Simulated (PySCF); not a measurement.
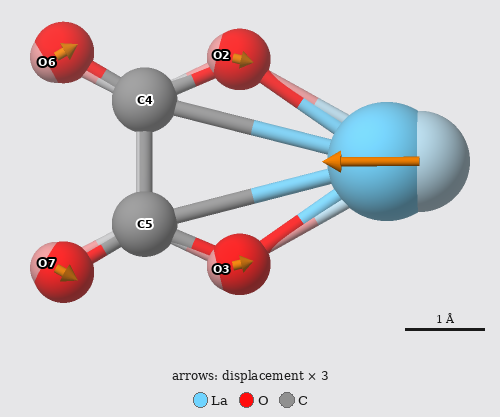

A relaxation of LaC$_{2}$O$_{4}$. The starting structure is drawn faded, the final one solid; orange arrows show the displacements, magnified 3 times. The two geometries are superimposed by the best rigid fit.

A ball-and-stick model, seen face on.

Method: PySCF, RKS PBE0, La lcecp-0-SVP with ECP47, O def2-SVP, C def2-SVP; non-relativistic Hamiltonian with scalar-relativistic core potentials; density fitting. Settings: symmetry kept (C2v).

Which element moves most?

Answer. Lanthanum: up to 0.41 Å, against 0.11 Å for oxygen.

What did the optimiser do to the structure, and how much energy did it gain?

Answer. The atom that moves furthest after the best rigid fit is the La atom (0.41 Å). By element the largest moves are La 0.41 Å, O 0.11 Å, C 0.03 Å. Near-neighbour distances that change, for instance: La–O 2.720 → 2.283 Å, C–La 3.608 → 3.183 Å, C–O 1.275 → 1.318 Å, C–O 1.239 → 1.201 Å. Among the angles between lasting bonds that change: O–La–O 58.5° → 70.0°, La–O–C 125.2° → 121.9°, C–C–O 117.4° → 120.6°. Over 7 geometry steps the energy falls by 38.1 kcal/mol. Largest force component: 4.5 eV/Å at the start, 0.004 eV/Å at the end.

Run time: the PySCF run behind this (7 atoms in its input) took 41 s on 2 threads of Arm Neoverse V1. The host was shared with other jobs, which can slow a run.
